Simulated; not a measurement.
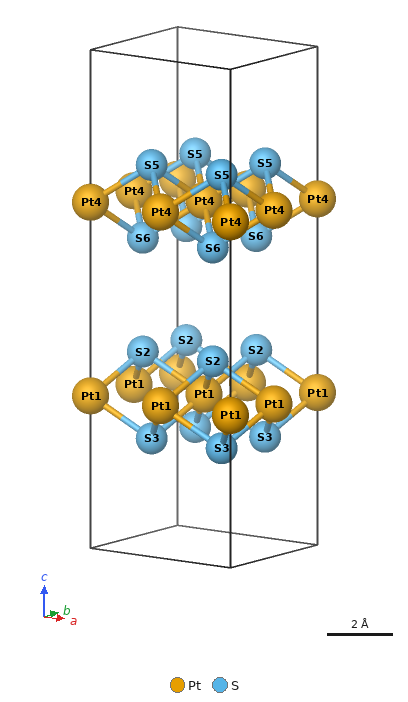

The structure as given in the input (ball-and-stick view of the 2 × 2 repeat of the cell, with the vacuum cut short, seen slightly off an axis; atoms are numbered from 1 in the order of the input). An atom can appear more than once, as a periodic image. Near neighbours in the periodic cell (some may lie outside the picture): Pt has 6 S at 2.39 Å; S has 3 Pt at 2.39 Å.

# PtS2: geometry relaxation (part 1 of 2)

System: PtS2 (slab, 6 atoms in the cell).
Method: DFT PBE+D3(BJ), scalar-relativistic, plane waves, PAW, no spin polarisation.

The input holds or restrains some coordinates. Forces given for the steps count only the free coordinates. Figures and captions count atoms from 1; the log counts them from 0 in places.

## The program's output
```
Engine: dft, aarch64-unknown-linux-gnu
Pseudopotentials: kind: paw
Pseudopotential: Pt, paw, valence charge 18, recommended cutoff 420 eV (normal), Pt.paw
Pseudopotential: S, paw, valence charge 6, recommended cutoff 420 eV (normal), S.paw
Functional definition: PBE
  parameter kappa = 0.804
  parameter beta = 0.06672455060314922
  exchange = pbe_x(kappa = kappa, mu = beta*pi^2/3)
  correlation = pbe_c(beta = beta)
Crystal: 6 atoms, lattice volume = 244.006 Å³
Basis set: ecut = 420 eV, 4713 PW (Γ), exchange–correlation on 48×48×320 points (8 copies of the dense FFT grid, shifted against one another)
Bands: 36, of which v1, the nominal top of the filled ones, is band 30 counted from 1 (29 counted from 0)
Symmetry: 6 space group operations
k-points: 12 of 81 (time reversal used)
Non-local potential: Pt, projectors of the file, l = 0: 3, l = 1: 2, l = 2: 2, l = 3: 1
Non-local potential: S, projectors of the file, l = 0: 2, l = 1: 2, l = 2: 2
PAW form: soft (Blöchl's): semilocal exchange-correlation on the pseudo side does not see the compensation charge
PAW one-centre angular grid: Pt, 590 points (default); XC on 64 Gauss nodes
PAW one-centre angular grid: S, 110 points (default); XC on 64 Gauss nodes
Initial density: superposition of atomic densities (neutral atoms: chi_scale 0, normalization atom), corrected by the library's trained network
Initial wavefunctions: pseudopotential atomic-orbital guess
Functional: x = pbe(κ = 0.804, μ = 0.2195149727645171), c = pbe(β = 0.06672455060314922)
SCF iter   1: F=—  HF=-28658.326721 eV  |F-HF|=—  |Δ(HF+E_count)|=         —  Δρ=1.92e-3  dr2=2.61e-2  ethr=1.77e-3  p=-0.000 e·Å  D=-1.25e-6 V/Å  ΔV_dip=0.00 eV  dr2_dipole=1.98e-7  V_vac-E_F(+/−)=5.46/5.46 eV  ⟨swp⟩=9.2  Hψ=2141  notcnv=0
efield: sawtooth ramp at fractional position 0.8696 (placed from the atoms, in the widest stretch of the axis that holds none; the zero of the levels goes with the place), width 0.0400; the density the first Hamiltonian is built on has a dipole p = -0.000 e·Å; the dipole correction subtracts the counter field D = -1.25e-6 V/Å, which shifts the + side's vacuum level by +0.00 eV against the − side's; the planar-averaged density in the ramp window peaks in size at 1.8e-5 e/Å³
preconditioner: auto → Resta (q_TF=auto, 2.159 Å⁻¹)  ε∞=4.5  [insulator: Δε(μ)=1.388 eV  Ē_g=8.452 eV  σ=0.050 eV  W_gap=1.00  n_scr=44 (ndim 8)  ℏωp=15.8 eV  f_vac=0.505  D(μ)=0.00/eV (n_scr^D=0)  ε∞_Penn≈4.5  vacuum switching on, ρ_ref=5.2e-3 e/Å³]
SCF iter   2: F=—  HF=-28658.327482 eV  |F-HF|=—  |Δ(HF+E_count)|=   7.61e-4  Δρ=1.33e-3  dr2=1.18e-2  ethr=4.35e-5  p=-0.000 e·Å  D=-6.87e-5 V/Å  ΔV_dip=0.00 eV  dr2_dipole=2.40e-7  V_vac-E_F(+/−)=5.47/5.47 eV  ⟨swp⟩=2.8  Hψ=809  notcnv=0  defer=20
SCF iter   3: F=—  HF=-28658.326844 eV  |F-HF|=—  |Δ(HF+E_count)|=   6.39e-4  Δρ=7.19e-4  dr2=2.16e-3  ethr=1.96e-5  p=-0.000 e·Å  D=-2.23e-5 V/Å  ΔV_dip=0.00 eV  dr2_dipole=8.30e-11  V_vac-E_F(+/−)=5.42/5.42 eV  ⟨swp⟩=2.0  Hψ=460  notcnv=0  defer=20
SCF iter   4: F=—  HF=-28658.327035 eV  |F-HF|=—  |Δ(HF+E_count)|=   1.91e-4  Δρ=2.49e-4  dr2=3.28e-4  ethr=3.61e-6  p=0.000 e·Å  D=8.73e-7 V/Å  ΔV_dip=-0.00 eV  dr2_dipole=3.26e-9  V_vac-E_F(+/−)=5.38/5.38 eV  ⟨swp⟩=2.1  Hψ=592  notcnv=0  defer=20
SCF iter   5: F=—  HF=-28658.327048 eV  |F-HF|=—  |Δ(HF+E_count)|=   1.35e-5  Δρ=1.01e-4  dr2=4.35e-5  ethr=5.46e-7  p=0.000 e·Å  D=1.56e-5 V/Å  ΔV_dip=-0.00 eV  dr2_dipole=1.11e-8  V_vac-E_F(+/−)=5.37/5.37 eV  ⟨swp⟩=2.0  Hψ=604  notcnv=0  defer=20
SCF iter   6: F=—  HF=-28658.327133 eV  |F-HF|=—  |Δ(HF+E_count)|=   8.49e-5  Δρ=5.05e-5  dr2=1.88e-5  ethr=7.25e-8  p=-0.000 e·Å  D=-1.92e-5 V/Å  ΔV_dip=0.00 eV  dr2_dipole=4.65e-8  V_vac-E_F(+/−)=5.37/5.37 eV  ⟨swp⟩=2.0  Hψ=664  notcnv=0  defer=20
SCF iter   7: F=—  HF=-28658.327132 eV  |F-HF|=—  |Δ(HF+E_count)|=   1.01e-6  Δρ=2.10e-5  dr2=2.53e-6  ethr=3.13e-8  p=0.000 e·Å  D=9.47e-6 V/Å  ΔV_dip=-0.00 eV  dr2_dipole=1.79e-8  V_vac-E_F(+/−)=5.36/5.36 eV  ⟨swp⟩=2.1  Hψ=562  notcnv=0  defer=20
SCF iter   8: F=—  HF=-28658.327133 eV  |F-HF|=—  |Δ(HF+E_count)|=   2.51e-7  Δρ=1.08e-5  dr2=1.45e-6  ethr=4.21e-9  p=-0.000 e·Å  D=-5.64e-5 V/Å  ΔV_dip=0.00 eV  dr2_dipole=5.77e-7  V_vac-E_F(+/−)=5.36/5.36 eV  ⟨swp⟩=2.0  Hψ=620  notcnv=0  defer=20
SCF iter   9: F=-28658.327132 eV  HF=-28658.327132 eV  |F-HF|=1.36e-8  |Δ(HF+E_count)|=   1.38e-7  Δρ=3.48e-6  dr2=5.36e-8  ethr=3.75e-10  p=0.000 e·Å  D=5.56e-6 V/Å  ΔV_dip=-0.00 eV  dr2_dipole=3.73e-9  V_vac-E_F(+/−)=5.36/5.36 eV  ⟨swp⟩=10.3  Hψ=2063  notcnv=0
SCF 1 converged in 9 iterations: F = -28658.327132 eV  dr2 = 5.36e-8
  greatest PAW one-centre occupation: 1.000 electrons in one spin orbital (limit 2), on the Pt atom at site 3 (counted from 0), in its partial waves of l = 0
relax step   1: F+E_penalty+E_count = -28658.32713239 eV  Δ(F+E_penalty+E_count) = +0.000e0 eV  max|allowed force component| = 3.644e-2 eV/Å  Δτ_max = 0.0000 Å  (9 SCF iters, dr2 threshold 2.25e-7 eV, accepted)
Initial density: handed on by an earlier stage of this run
Initial wavefunctions: those handed on with the density
iter 1 solved again at ethr=1.54e-6 eV; its pass at ethr=3.10e-3 eV (dr2=9.25e-4 eV) is discarded
SCF iter   1: F=—  HF=-28658.327267 eV  |F-HF|=—  |Δ(HF+E_count)|=         —  Δρ=1.33e-3  dr2=9.40e-4  ethr=1.54e-6  p=0.000 e·Å  D=5.81e-6 V/Å  ΔV_dip=-0.00 eV  dr2_dipole=2.66e-6  V_vac-E_F(+/−)=5.36/5.36 eV  ⟨swp⟩=2.1  Hψ=1372  notcnv=0  defer=24
efield: sawtooth ramp at fractional position 0.8696 (handed on by an earlier solve), width 0.0400; the density the first Hamiltonian is built on has a dipole p = 0.000 e·Å; the dipole correction subtracts the counter field D = 5.81e-6 V/Å, which shifts the + side's vacuum level by -0.00 eV against the − side's; the planar-averaged density in the ramp window peaks in size at 2.6e-6 e/Å³
preconditioner: auto → Resta (q_TF=auto, 2.159 Å⁻¹)  ε∞=4.5  [insulator: Δε(μ)=1.392 eV  Ē_g=8.452 eV  σ=0.050 eV  W_gap=1.00  n_scr=44 (ndim 8)  ℏωp=15.8 eV  f_vac=0.506  D(μ)=0.00/eV (n_scr^D=0)  ε∞_Penn≈4.5  vacuum switching on, ρ_ref=5.2e-3 e/Å³]
SCF iter   2: F=—  HF=-28658.327217 eV  |F-HF|=—  |Δ(HF+E_count)|=   5.01e-5  Δρ=7.11e-4  dr2=2.69e-4  ethr=1.54e-6  p=-0.000 e·Å  D=-2.13e-4 V/Å  ΔV_dip=0.00 eV  dr2_dipole=4.27e-6  V_vac-E_F(+/−)=5.36/5.36 eV  ⟨swp⟩=1.7  Hψ=531  notcnv=0  defer=24
SCF iter   3: F=—  HF=-28658.327258 eV  |F-HF|=—  |Δ(HF+E_count)|=   4.13e-5  Δρ=1.92e-4  dr2=4.26e-4  ethr=4.49e-7  p=0.001 e·Å  D=4.67e-4 V/Å  ΔV_dip=-0.01 eV  dr2_dipole=3.16e-5  V_vac-E_F(+/−)=5.35/5.36 eV  ⟨swp⟩=2.2  Hψ=606  notcnv=0  defer=24
SCF iter   4: F=—  HF=-28658.327217 eV  |F-HF|=—  |Δ(HF+E_count)|=   4.12e-5  Δρ=3.56e-5  dr2=3.79e-6  ethr=4.49e-7  p=0.000 e·Å  D=1.45e-5 V/Å  ΔV_dip=-0.00 eV  dr2_dipole=2.04e-7  V_vac-E_F(+/−)=5.36/5.36 eV  ⟨swp⟩=2.1  Hψ=494  notcnv=0  defer=24
SCF iter   5: F=—  HF=-28658.327270 eV  |F-HF|=—  |Δ(HF+E_count)|=   5.28e-5  Δρ=1.87e-5  dr2=1.50e-6  ethr=6.32e-9  p=0.000 e·Å  D=6.42e-5 V/Å  ΔV_dip=-0.00 eV  dr2_dipole=1.56e-7  V_vac-E_F(+/−)=5.36/5.36 eV  ⟨swp⟩=2.2  Hψ=723  notcnv=0  defer=24
SCF iter   6: F=—  HF=-28658.327270 eV  |F-HF|=—  |Δ(HF+E_count)|=   2.12e-7  Δρ=4.35e-6  dr2=1.04e-7  ethr=2.51e-9  p=0.000 e·Å  D=2.75e-5 V/Å  ΔV_dip=-0.00 eV  dr2_dipole=2.05e-11  V_vac-E_F(+/−)=5.36/5.36 eV  ⟨swp⟩=2.3  Hψ=590  notcnv=0  defer=24
SCF iter   7: F=—  HF=-28658.327270 eV  |F-HF|=—  |Δ(HF+E_count)|=   2.59e-8  Δρ=3.28e-6  dr2=9.67e-8  ethr=1.38e-10  p=0.000 e·Å  D=2.90e-5 V/Å  ΔV_dip=-0.00 eV  dr2_dipole=3.63e-8  V_vac-E_F(+/−)=5.36/5.36 eV  ⟨swp⟩=11.2  Hψ=1942  notcnv=0
SCF iter   8: F=-28658.327270 eV  HF=-28658.327270 eV  |F-HF|=8.73e-11  |Δ(HF+E_count)|=   5.57e-9  Δρ=7.01e-7  dr2=2.33e-9  ethr=1.38e-10  p=0.000 e·Å  D=6.93e-6 V/Å  ΔV_dip=-0.00 eV  dr2_dipole=1.16e-10  V_vac-E_F(+/−)=5.36/5.36 eV  ⟨swp⟩=3.0  Hψ=1480  notcnv=0
SCF 2 converged in 8 iterations: F = -28658.327270 eV  dr2 = 2.33e-9
relax step   2: F+E_penalty+E_count = -28658.32726962 eV  Δ(F+E_penalty+E_count) = -1.372e-4 eV  max|allowed force component| = 4.940e-3 eV/Å  Δτ_max = 0.0119 Å  (8 SCF iters, dr2 threshold 8.30e-8 eV, accepted)
SCF iter   1: F=—  HF=-28658.327252 eV  |F-HF|=—  |Δ(HF+E_count)|=         —  Δρ=3.82e-4  dr2=7.63e-5  ethr=1.40e-6  p=0.000 e·Å  D=7.00e-6 V/Å  ΔV_dip=-0.00 eV  dr2_dipole=1.67e-7  V_vac-E_F(+/−)=5.36/5.36 eV  ⟨swp⟩=2.0  Hψ=880  notcnv=0  defer=19
efield: sawtooth ramp at fractional position 0.8696 (handed on by an earlier solve), width 0.0400; the density the first Hamiltonian is built on has a dipole p = 0.000 e·Å; the dipole correction subtracts the counter field D = 7.00e-6 V/Å, which shifts the + side's vacuum level by -0.00 eV against the − side's; the planar-averaged density in the ramp window peaks in size at 2.6e-6 e/Å³
preconditioner: auto → Resta (q_TF=auto, 2.159 Å⁻¹)  ε∞=4.5  [insulator: Δε(μ)=1.389 eV  Ē_g=8.451 eV  σ=0.050 eV  W_gap=1.00  n_scr=44 (ndim 8)  ℏωp=15.8 eV  f_vac=0.506  D(μ)=0.00/eV (n_scr^D=0)  ε∞_Penn≈4.5  vacuum switching on, ρ_ref=5.2e-3 e/Å³]
SCF iter   2: F=—  HF=-28658.327213 eV  |F-HF|=—  |Δ(HF+E_count)|=   3.90e-5  Δρ=2.03e-4  dr2=2.17e-5  ethr=1.27e-7  p=-0.000 e·Å  D=-4.56e-5 V/Å  ΔV_dip=0.00 eV  dr2_dipole=2.93e-7  V_vac-E_F(+/−)=5.36/5.36 eV  ⟨swp⟩=2.0  Hψ=693  notcnv=0  defer=19
SCF iter   3: F=—  HF=-28658.327213 eV  |F-HF|=—  |Δ(HF+E_count)|=   4.43e-7  Δρ=5.42e-5  dr2=4.25e-5  ethr=3.61e-8  p=0.000 e·Å  D=1.56e-4 V/Å  ΔV_dip=-0.00 eV  dr2_dipole=3.71e-6  V_vac-E_F(+/−)=5.35/5.36 eV  ⟨swp⟩=2.2  Hψ=658  notcnv=0  defer=19
SCF iter   4: F=—  HF=-28658.327212 eV  |F-HF|=—  |Δ(HF+E_count)|=   1.36e-6  Δρ=9.90e-6  dr2=1.98e-7  ethr=3.61e-8  p=0.000 e·Å  D=3.95e-6 V/Å  ΔV_dip=-0.00 eV  dr2_dipole=7.78e-9  V_vac-E_F(+/−)=5.36/5.36 eV  ⟨swp⟩=2.1  Hψ=515  notcnv=0  defer=19
SCF iter   5: F=—  HF=-28658.327272 eV  |F-HF|=—  |Δ(HF+E_count)|=   6.00e-5  Δρ=4.18e-6  dr2=8.03e-8  ethr=3.29e-10  p=0.000 e·Å  D=1.58e-5 V/Å  ΔV_dip=-0.00 eV  dr2_dipole=7.37e-9  V_vac-E_F(+/−)=5.36/5.36 eV  ⟨swp⟩=2.1  Hψ=668  notcnv=0  defer=19
SCF iter   6: F=-28658.327272 eV  HF=-28658.327272 eV  |F-HF|=1.42e-9  |Δ(HF+E_count)|=   9.62e-9  Δρ=1.35e-6  dr2=7.43e-9  ethr=1.50e-11  p=0.000 e·Å  D=5.99e-6 V/Å  ΔV_dip=-0.00 eV  dr2_dipole=2.42e-10  V_vac-E_F(+/−)=5.36/5.36 eV  ⟨swp⟩=9.2  Hψ=2092  notcnv=0
SCF 3 converged in 6 iterations: F = -28658.327272 eV  dr2 = 7.43e-9
relax step   3: F+E_penalty+E_count = -28658.32727165 eV  Δ(F+E_penalty+E_count) = -2.023e-6 eV  max|allowed force component| = 1.125e-3 eV/Å  Δτ_max = 0.0035 Å  (6 SCF iters, accepted)
```

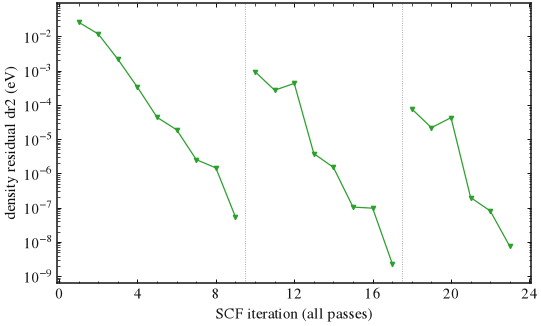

Convergence of the self-consistent field: density residual dr2 against the SCF iteration. The dotted lines part the SCF passes of the relaxation: geometry steps, rejected trials and re-solves on a re-selected basis. The passes take 9, 8 and 6 iterations.

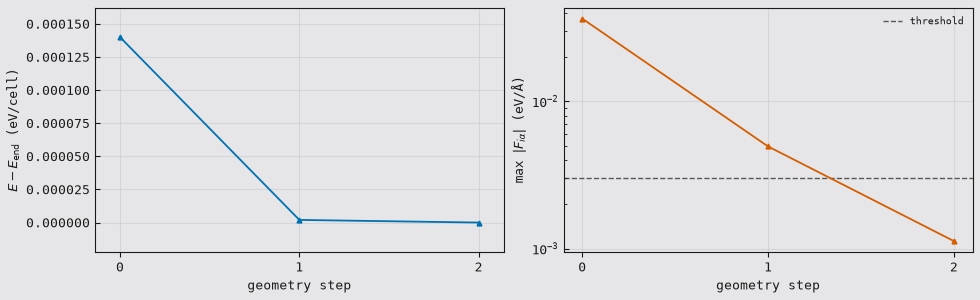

Progress of the restrained relaxation, step by step (the first geometry is step 0 here and step 1 in the log).

The PBE+D3(BJ) relaxation behind this (6 atoms in its input) took 15 s on 4 threads of Arm Neoverse N1, with a peak memory of 0.56 GiB. Launch command: `dft run input.yaml --threads 4 --pin off --max-ram 12288MiB --backend cpu --events-out ev --progress --plain --runs-dir out`. The host was shared with other jobs. The program was a development build.
